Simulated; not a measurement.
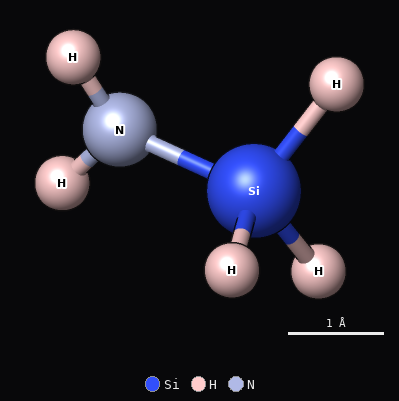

*The starting structure (ball-and-stick view, seen at a tilt).*

## Nudged elastic band, with input and output: SiNH₅

- system: SiNH₅
- method: RHF/def2-TZVP

It belongs to a series of runs on one base structure; here: band between the two ends.

Input
```yaml
crystal:
  periodic: [false, false, false]
  atoms:
    - { symbol: Si, position_ang: [-0.499755, -0.332993, 0.276967] }
    - { symbol: H, position_ang: [-0.071083, -0.956592, 1.544123] }
    - { symbol: "N", position_ang: [0.860607, 0.412693, -0.44384] }
    - { symbol: H, position_ang: [1.48842, 0.97046, 0.088595] }
    - { symbol: H, position_ang: [-1.623228, 0.581576, 0.590216] }
    - { symbol: H, position_ang: [-1.013655, -1.355637, -0.654872] }
    - { symbol: H, position_ang: [0.858694, 0.680691, -1.401188] }
basis:
  gaussian: { orbitals: def2-TZVP }
hamiltonian:
  xc: hf
neb:
  order_check: false
  images: 5
  f_tol: 0.03
  max_iterations: 60
  final_atoms:
    - { symbol: Si, position_ang: [-1.33579839, -0.02029907, -0.60002897] }
    - { symbol: H, position_ang: [2.68576886, -0.6691166, 1.91828535] }
    - { symbol: "N", position_ang: [0.14523619, 0.48659946, -0.57375056] }
    - { symbol: H, position_ang: [2.20725272, -0.4570626, 1.39991859] }
    - { symbol: H, position_ang: [-2.51352266, 0.62133751, -1.21147666] }
    - { symbol: H, position_ang: [-1.68199085, -1.28754152, 0.04454774] }
    - { symbol: H, position_ang: [0.49305412, 1.32628083, -0.97749449] }
  initial_path:
    images:
      - { positions_ang: [[-0.499755, -0.332993, 0.276967], [-0.071083, -0.956592, 1.544123], [0.860607, 0.412693, -0.44384], [1.48842, 0.97046, 0.088595], [-1.623228, 0.581576, 0.590216], [-1.013655, -1.355637, -0.654872], [0.858694, 0.680691, -1.401188]] }
      - { positions_ang: [[-0.5442869, -0.27844053, 0.17550873], [0.17518494, -0.78786062, 1.46108927], [0.83230744, 0.45713433, -0.47021206], [1.39989725, 0.65418382, 0.27108794], [-1.69843726, 0.5698571, 0.51787834], [-1.04754783, -1.40975167, -0.55186236], [0.88288235, 0.79507557, -1.40348886]] }
      - { positions_ang: [[-0.5888188, -0.22388805, 0.07405045], [0.42145289, -0.61912924, 1.37805554], [0.80400789, 0.50157567, -0.49658412], [1.3113745, 0.33790764, 0.45358089], [-1.77364651, 0.5581382, 0.44554069], [-1.08144067, -1.46386635, -0.44885272], [0.9070707, 0.90946013, -1.40578973]] }
      - { positions_ang: [[-0.63335069, -0.16933558, -0.02740782], [0.66772083, -0.45039786, 1.29502181], [0.77570833, 0.546017, -0.52295618], [1.22285175, 0.02163146, 0.63607383], [-1.84885577, 0.5464193, 0.37320303], [-1.1153335, -1.51798102, -0.34584308], [0.93125906, 1.0238447, -1.40809059]] }
      - { positions_ang: [[-0.86749992, -0.11965674, -0.21828154], [1.34040351, -0.52330411, 1.50277632], [0.56555095, 0.52621116, -0.53988764], [1.55098541, -0.13793323, 0.89068875], [-2.0704114, 0.57139204, -0.15502353], [-1.30421929, -1.44116786, -0.21571281], [0.78519074, 1.12465674, -1.26455856]] }
      - { positions_ang: [[-1.10164916, -0.06997791, -0.40915526], [2.01308619, -0.59621035, 1.71053084], [0.35539357, 0.50640531, -0.5568191], [1.87911907, -0.29749792, 1.14530367], [-2.29196703, 0.59636477, -0.6832501], [-1.49310507, -1.36435469, -0.08558253], [0.63912243, 1.22546879, -1.12102652]] }
      - { positions_ang: [[-1.33579839, -0.02029907, -0.60002897], [2.68576886, -0.6691166, 1.91828535], [0.14523619, 0.48659946, -0.57375056], [2.20725272, -0.4570626, 1.39991859], [-2.51352266, 0.62133751, -1.21147666], [-1.68199085, -1.28754152, 0.04454774], [0.49305412, 1.32628083, -0.97749449]] }
```

Launched with:
```bash
dft run input.yaml --threads 2 --pin off --max-ram 3072MiB --backend cpu --events-out ev --progress --plain --runs-dir out
```

Output
```
Engine: dft, x86_64-unknown-linux-gnu
Functional definition: HF
  exchange = exact_x
  correlation = 0
710 factors; their error is unknown
mean field evaluation 1: about -9422.0460 eV, gradient 3.3e1 eV
mean field evaluation 2: about -9423.7970 eV, gradient 1.8e1 eV
mean field evaluation 4: about -9424.4506 eV, gradient 2.7e-1 eV
mean field evaluation 8: about -9424.6253 eV, gradient 4.2e-1 eV
mean field -9424.62545537 eV, -346.3485972444 hartree, gradient 1.4e-5 eV, S^2 0.000000; 0 other end points of the search recorded, 0 dependent functions left out
the calculation of the forces begins
reference -9424.62545537 eV, -346.3485972444 hartree; 13, 13 occupied and 85, 85 virtual orbitals, 710 factors
710 factors; their error is unknown
mean field evaluation 16: about -9418.9107 eV, gradient 3.6e1 eV
mean field -9421.84044146 eV, -346.2462498709 hartree, gradient 1.8e-5 eV, S^2 0.000000; 0 other end points of the search recorded, 0 dependent functions left out
[... from here on the field's lines of each further geometry are left out, up to the last ...]
NEB iter   1: max|band force component| = 3.720e0 eV/Å  barrier→ = 4.5993 eV  barrier← = 1.8143 eV  Δτ_max = 0.2000 Å  (232 SCF iters)
NEB iter   2: max|band force component| = 1.593e0 eV/Å  barrier→ = 4.6780 eV  barrier← = 1.8930 eV  Δτ_max = 0.2000 Å  (179 SCF iters)
NEB iter   3: max|band force component| = 2.418e0 eV/Å  barrier→ = 4.5832 eV  barrier← = 1.7982 eV  Δτ_max = 0.1012 Å  (179 SCF iters)
NEB iter   4: max|band force component| = 1.325e0 eV/Å  barrier→ = 4.1699 eV  barrier← = 1.3849 eV  Δτ_max = 0.2000 Å  (163 SCF iters)
NEB iter   5: max|band force component| = 5.439e0 eV/Å  barrier→ = 4.0130 eV  barrier← = 1.2279 eV  Δτ_max = 0.1000 Å  (168 SCF iters)
NEB iter   6: max|band force component| = 1.051e0 eV/Å  barrier→ = 3.6337 eV  barrier← = 0.8487 eV  Δτ_max = 0.1993 Å  (150 SCF iters)
NEB iter   7: max|band force component| = 7.972e-1 eV/Å  barrier→ = 3.3169 eV  barrier← = 0.5319 eV  Δτ_max = 0.1986 Å  (157 SCF iters)
NEB iter   8: max|band force component| = 1.000e0 eV/Å  barrier→ = 3.6339 eV  barrier← = 0.8489 eV  Δτ_max = 0.1004 Å  (169 SCF iters)
NEB iter   9: max|band force component| = 9.729e-1 eV/Å  barrier→ = 4.0917 eV  barrier← = 1.3067 eV  Δτ_max = 0.0998 Å  (160 SCF iters)
NEB iter  10: max|band force component| = 6.954e-1 eV/Å  barrier→ = 4.4856 eV  barrier← = 1.7006 eV  Δτ_max = 0.1022 Å  (160 SCF iters)
NEB iter  11: max|band force component| = 8.837e-1 eV/Å  barrier→ = 4.5498 eV  barrier← = 1.7648 eV  Δτ_max = 0.0495 Å  (163 SCF iters)
NEB iter  12: max|band force component| = 5.726e-1 eV/Å  barrier→ = 4.5337 eV  barrier← = 1.7487 eV  Δτ_max = 0.0505 Å  (154 SCF iters)
NEB iter  13: max|band force component| = 5.182e-1 eV/Å  barrier→ = 4.4884 eV  barrier← = 1.7034 eV  Δτ_max = 0.0504 Å  (154 SCF iters)
NEB iter  14: max|band force component| = 5.635e-1 eV/Å  barrier→ = 4.4076 eV  barrier← = 1.6226 eV  Δτ_max = 0.0506 Å  (155 SCF iters)
NEB iter  15: max|band force component| = 5.650e-1 eV/Å  barrier→ = 4.3128 eV  barrier← = 1.5278 eV  Δτ_max = 0.0300 Å  (152 SCF iters)
NEB iter  16: max|band force component| = 8.933e-1 eV/Å  barrier→ = 4.2714 eV  barrier← = 1.4864 eV  CI = image 2  Δτ_max = 0.0996 Å  (154 SCF iters)
NEB iter  17: max|band force component| = 8.447e-1 eV/Å  barrier→ = 4.3162 eV  barrier← = 1.5312 eV  CI = image 2  Δτ_max = 0.0501 Å  (158 SCF iters)
NEB iter  18: max|band force component| = 4.703e-1 eV/Å  barrier→ = 4.2980 eV  barrier← = 1.5130 eV  CI = image 2  Δτ_max = 0.0724 Å  (155 SCF iters)
NEB iter  19: max|band force component| = 4.993e-1 eV/Å  barrier→ = 4.2717 eV  barrier← = 1.4867 eV  CI = image 2  Δτ_max = 0.0362 Å  (156 SCF iters)
NEB iter  20: max|band force component| = 1.894e-1 eV/Å  barrier→ = 4.2675 eV  barrier← = 1.4825 eV  CI = image 2  Δτ_max = 0.0657 Å  (155 SCF iters)
NEB iter  21: max|band force component| = 1.583e-1 eV/Å  barrier→ = 4.2650 eV  barrier← = 1.4800 eV  CI = image 2  Δτ_max = 0.0729 Å  (153 SCF iters)
NEB iter  22: max|band force component| = 2.721e-1 eV/Å  barrier→ = 4.2640 eV  barrier← = 1.4790 eV  CI = image 2  Δτ_max = 0.0362 Å  (155 SCF iters)
NEB iter  23: max|band force component| = 1.812e-1 eV/Å  barrier→ = 4.2629 eV  barrier← = 1.4779 eV  CI = image 2  Δτ_max = 0.0331 Å  (153 SCF iters)
NEB iter  24: max|band force component| = 7.277e-2 eV/Å  barrier→ = 4.2620 eV  barrier← = 1.4769 eV  CI = image 2  Δτ_max = 0.0117 Å  (157 SCF iters)
NEB iter  25: max|band force component| = 5.820e-2 eV/Å  barrier→ = 4.2611 eV  barrier← = 1.4760 eV  CI = image 2  Δτ_max = 0.0121 Å  (159 SCF iters)
NEB iter  26: max|band force component| = 4.835e-2 eV/Å  barrier→ = 4.2603 eV  barrier← = 1.4753 eV  CI = image 2  Δτ_max = 0.0105 Å  (156 SCF iters)
NEB iter  27: max|band force component| = 3.572e-2 eV/Å  barrier→ = 4.2597 eV  barrier← = 1.4747 eV  CI = image 2  Δτ_max = 0.0189 Å  (160 SCF iters)
NEB iter  28: max|band force component| = 6.235e-2 eV/Å  barrier→ = 4.2594 eV  barrier← = 1.4744 eV  CI = image 2  Δτ_max = 0.0095 Å  (155 SCF iters)
NEB iter  29: max|band force component| = 5.335e-2 eV/Å  barrier→ = 4.2587 eV  barrier← = 1.4737 eV  CI = image 2  Δτ_max = 0.0095 Å  (155 SCF iters)
NEB iter  30: max|band force component| = 5.456e-2 eV/Å  barrier→ = 4.2585 eV  barrier← = 1.4735 eV  CI = image 2  Δτ_max = 0.0047 Å  (160 SCF iters)
the calculation of the forces begins
reference -9421.83109915 eV, -346.2459065473 hartree; 13, 13 occupied and 85, 85 virtual orbitals, 710 factors
710 factors; their error is unknown
mean field evaluation 1120: about -9420.1944 eV, gradient 3.6e-1 eV
mean field -9420.36702272 eV, -346.1921027309 hartree, gradient 2.5e-5 eV, S^2 0.000000; 1 other end points of the search recorded, 0 dependent functions left out
the calculation of the forces begins
reference -9420.36702272 eV, -346.1921027309 hartree; 13, 13 occupied and 85, 85 virtual orbitals, 710 factors
NEB iter  31: max|band force component| = 2.367e-2 eV/Å  barrier→ = 4.2584 eV  barrier← = 1.4734 eV  CI = image 2  Δτ_max = 0.0000 Å  (436 SCF iters)
```

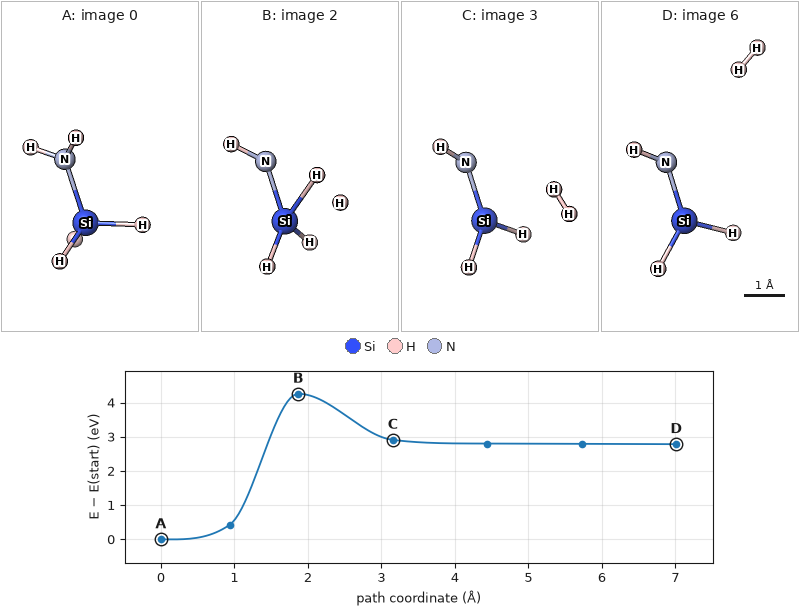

*Images of the last band (counted from 0; ball-and-stick, seen at a tilt) above the energy along the path; the line is a cubic interpolation that uses the forces.*

The highest image is number 2, 4.258 eV above the start and 1.473 eV above the end (the climbing image); the end lies 2.785 eV above the start. The path is 7.01 Å long. The band converged in 31 iterations.

```
Total energy: -9420.36702272 eV, -346.1921027309 hartree
Atom 0 at    -0.524091    -0.189729    -0.090705 Å, force     0.005229    -0.001840    -0.004641 eV/Å
Atom 1 at     0.459248    -0.469275     1.324817 Å, force     0.001442    -0.000093     0.001346 eV/Å
Atom 2 at     0.794445     0.452587    -0.745421 Å, force    -0.019385     0.010663     0.001100 eV/Å
Atom 3 at     0.944392     0.013396     0.711083 Å, force     0.001682    -0.001882     0.001769 eV/Å
Atom 4 at    -1.645040     0.552590     0.520490 Å, force     0.000434    -0.000325     0.000791 eV/Å
Atom 5 at    -0.997120    -1.561148    -0.350395 Å, force     0.000349     0.000123     0.000405 eV/Å
Atom 6 at     0.968166     1.201777    -1.369869 Å, force     0.010249    -0.006646    -0.000770 eV/Å
Dipole moment:    -0.336706     0.003801     0.178192 e Å
this run last wrote the band of iteration 31 to [file]
```

The last band as extended XYZ (Å, eV, eV/Å)
```
7
Properties=species:S:1:pos:R:3:forces:R:3 image=0 energy=-9424.62545
Si   -0.4998   -0.3330    0.2770    0.0067  -0.0132  -0.0164
H    -0.0711   -0.9566    1.5441   -0.0062   0.0081   0.0024
N     0.8606    0.4127   -0.4438    0.0072   0.0130   0.0091
H     1.4884    0.9705    0.0886   -0.0094  -0.0092  -0.0139
H    -1.6232    0.5816    0.5902    0.0044   0.0012   0.0061
H    -1.0137   -1.3556   -0.6549   -0.0010   0.0008   0.0011
H     0.8587    0.6807   -1.4012   -0.0017  -0.0007   0.0115
7
Properties=species:S:1:pos:R:3:forces:R:3 image=1 energy=-9424.20006
Si   -0.5446   -0.3174    0.1621   -0.0527  -0.2350   0.4915
H     0.1607   -0.6235    1.4323   -0.5928  -0.3331   0.2083
N     0.8039    0.3991   -0.5799    0.0316  -0.1159   0.3234
H     1.3877    0.4333    0.2323    0.8698   0.7854  -0.9351
H    -1.7023    0.5526    0.4446   -0.0954   0.0409  -0.1403
H    -1.0287   -1.5684   -0.4404   -0.1073   0.0199  -0.1959
H     0.9234    1.1243   -1.2509   -0.0532  -0.1621   0.2480
7
Properties=species:S:1:pos:R:3:forces:R:3 image=2 energy=-9420.36702
Si   -0.5241   -0.1897   -0.0907    0.0052  -0.0018  -0.0046
H     0.4592   -0.4693    1.3248    0.0014  -0.0001   0.0013
N     0.7944    0.4526   -0.7454   -0.0194   0.0107   0.0011
H     0.9444    0.0134    0.7111    0.0017  -0.0019   0.0018
H    -1.6450    0.5526    0.5205    0.0004  -0.0003   0.0008
H    -0.9971   -1.5611   -0.3504    0.0003   0.0001   0.0004
H     0.9682    1.2018   -1.3699    0.0102  -0.0066  -0.0008
7
Properties=species:S:1:pos:R:3:forces:R:3 image=3 energy=-9421.71480
Si   -0.7111   -0.0869   -0.4384   -0.0376   0.0251  -0.0705
H     0.8551   -0.5993    1.8453    0.0736  -0.0168   0.1256
N     0.4500    0.4591   -1.3265   -0.0528  -0.0134  -0.1418
H     1.2448   -0.2791    1.3091    0.0568  -0.0631   0.1451
H    -1.6055    0.6380    0.4839    0.0016   0.0222  -0.0328
H    -1.0200   -1.5178   -0.4388   -0.0033   0.0066  -0.0260
H     0.7866    1.3861   -1.4345   -0.0383   0.0394   0.0004
7
Properties=species:S:1:pos:R:3:forces:R:3 image=4 energy=-9421.82206
Si   -0.9487   -0.0355   -0.6005   -0.0197   0.0072  -0.0250
H     1.5543   -0.6846    2.3523    0.0044  -0.0007   0.0042
N     0.1955    0.5055   -1.5202    0.0096  -0.0006  -0.0024
H     1.8171   -0.4899    1.6935    0.0037  -0.0023   0.0053
H    -1.8729    0.7250    0.2598    0.0013   0.0002   0.0078
H    -1.2099   -1.4738   -0.5331    0.0041  -0.0029   0.0069
H     0.4646    1.4534   -1.6518   -0.0034  -0.0009   0.0032
7
Properties=species:S:1:pos:R:3:forces:R:3 image=5 energy=-9421.83110
Si   -1.1665   -0.0176   -0.5855    0.0005   0.0005   0.0036
H     2.2045   -0.7136    2.1822    0.0044  -0.0003  -0.0005
N     0.2245    0.4909   -1.0922   -0.0018   0.0002   0.0034
H     2.0357   -0.4980    1.4991    0.0010  -0.0001  -0.0006
H    -2.4189    0.7429   -0.4249   -0.0043  -0.0001  -0.0070
H    -1.3307   -1.4183   -0.1944   -0.0021   0.0003  -0.0002
H     0.4515    1.4139   -1.3842    0.0022  -0.0004   0.0013
7
Properties=species:S:1:pos:R:3:forces:R:3 image=6 energy=-9421.84044
Si   -1.3358   -0.0203   -0.6000    0.0019   0.0001   0.0017
H     2.6858   -0.6691    1.9183    0.0014  -0.0003  -0.0003
N     0.1452    0.4866   -0.5738    0.0028   0.0046  -0.0020
H     2.2073   -0.4571    1.3999    0.0000  -0.0006  -0.0001
H    -2.5135    0.6213   -1.2115   -0.0012  -0.0021  -0.0024
H    -1.6820   -1.2875    0.0445   -0.0048  -0.0013   0.0012
H     0.4931    1.3263   -0.9775   -0.0002  -0.0004   0.0019
```

Key numbers

- outcome: converged
- highest image above the start: 4.258 eV
- highest image above the end: 1.473 eV
- hardware: 2 threads of Intel Xeon (Granite Rapids), 16 GiB of memory available, shared host
- wall time: 42 s (CPU time 74 s)
- peak memory: 0.16 GiB

Whether the highest image is a saddle point, and of what order, was not checked.
